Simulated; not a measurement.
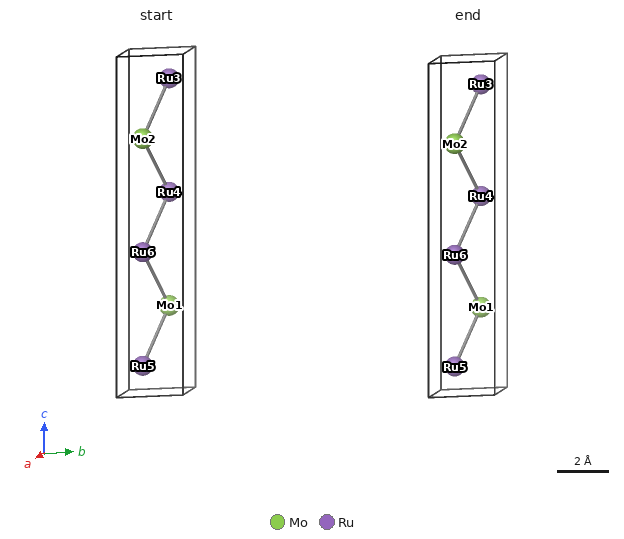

The structure of solid MoRu2 (a generated structure, set up in P6_3/mmc) (coarse preliminary run) before (left) and after (right) a relaxation, at one scale.

The picture is a ball-and-stick view of the cell of the calculation, seen slightly off an axis.

Level of theory: DFT PBE, scalar-relativistic, plane waves, PAW. Settings: plane-wave cutoff 420 eV; k-point mesh 6 × 6 × 2; occupations gaussian; smearing width 0.1 eV; no spin polarisation; cell and atoms relaxed; force threshold 0.04 eV/Å; at most 70 steps.

Question: Summarise the run.

Answer: The energy falls by 90.0 meV per cell of the calculation in 2 accepted moves (4 points after the start). The largest force component goes from 0.13 to 0.013 eV/Å. Pressure: −8.36 GPa at the start and 0.03 GPa at the end. The line search rejected the trial step at point 1 of the run. At 1 point the geometry stayed and the basis and grid were re-selected for the new cell (energy shift of 1.1 meV per cell of the calculation at most each time). The largest moves relative to the cell, 0.008 Å, are those of Ru3, Ru4, Ru5 and Ru6. Ru4 goes along −c. Mo stays in place. The drawn cell changes as follows: a = b 2.771 → 2.756 Å (−0.6 %), c 13.450 → 13.183 Å (−2.0 %); the volume changes by −3.1 %. Among the contacts that change: Ru3–Ru5 2.754 → 2.700 Å, Mo1–Ru5 2.754 → 2.719 Å, Ru3–Ru3 2.771 → 2.756 Å, Mo1–Mo1 2.771 → 2.756 Å. The space group stays P6_3/mmc (No. 194). Cost: 13 s on 1 thread of AMD EPYC 7R13 Processor (Zen 3), with other jobs on the host, peak memory 0.46 GiB.

Limits of the set-up: the k-point mesh is coarse for a cell with partly filled bands.
